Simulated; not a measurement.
## Single-point calculation, with input and output: GaH3O2

The run: single-point calculation of GaH3O2, SMILES [OH][GaH][OH]. Method and program: RKS wPBEh/def2-mTZVPP.

The geometry comes from this level: PBE0-D4/def2-TZVP.

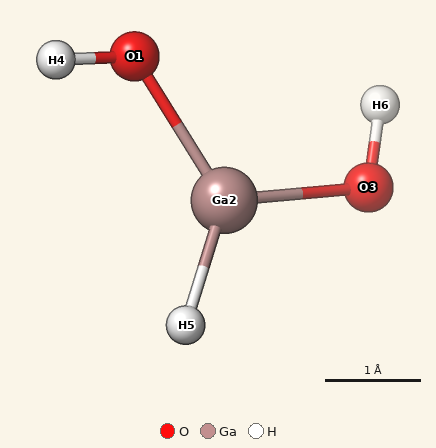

Fig. 1: The input geometry (ball-and-stick view, seen at a tilt; atoms are numbered from 1 in the order of the input). Sticks mark near contacts.

**Input**
```yaml
crystal:
  periodic: [true, true, true]
  atoms:
    - {symbol: O, position_ang: [-1.213195, -0.662196, -0.331643]}
    - {symbol: Ga, position_ang: [0.192712, 0.428520, -0.177701]}
    - {symbol: O, position_ang: [1.374539, -0.148614, 1.016596]}
    - {symbol: H, position_ang: [-1.873657, -0.383326, -0.968289]}
    - {symbol: H, position_ang: [0.410218, 1.739877, -0.968360]}
    - {symbol: H, position_ang: [1.109383, -0.974271, 1.429398]}
basis:
  gaussian: {orbitals: def2-mTZVPP}
hamiltonian: {xc: {name: wPBEh}}
scf: {lower_state_search: light}
output: {forces: true}
```

Hardware: 4 threads of Arm Neoverse V1, 23 GiB of memory available, shared host.

Launched with:
```bash
dft run in.yaml --threads 4 --pin off --events-out ev --progress --plain --max-ram 10444MiB
```

**Output**
```
Error: YAML parse error: error: line 2 column 3: crystal: missing field `lattice` (a structure is typed as `lattice` and `atoms`, a molecule's as `atoms` in Å alone, or read from a run's directory, `checkpoint`)
 --> <input>:2:3
  |
1 | crystal:
2 |   periodic: [true, true, true]
  |   ^ crystal: missing field `lattice` (a structure is typed as `lattice` and `atoms`, a molecule's as `atoms` in Å alone, or read from a run's directory, `checkpoint`)
3 |   atoms:
4 |     - {symbol: O, position_ang: [-1.213195, -0.662196, -0.331643]}
  |
```

**What the run reported**

| quantity | value |
| --- | --- |
| outcome | refused by the program |

A setting was made wrong on purpose: periodic. The program refused the input: “YAML parse error: error: line 2 column 3: crystal: missing field `lattice` (a structure is typed as `lattice` and `atoms`, a molecule's as `atoms` in Å alone, or read from a run's directory, `checkpoint`) --> <input>:2:3 | 1 | crystal: 2 | periodic: [true, true, true] | ^ crystal: missing field `lattice` (a structure …”

Run time: the run behind this (6 atoms in its input) lasted 0.05 s of wall time on 4 threads of Arm Neoverse V1. The machine was shared, and the program was a development build.
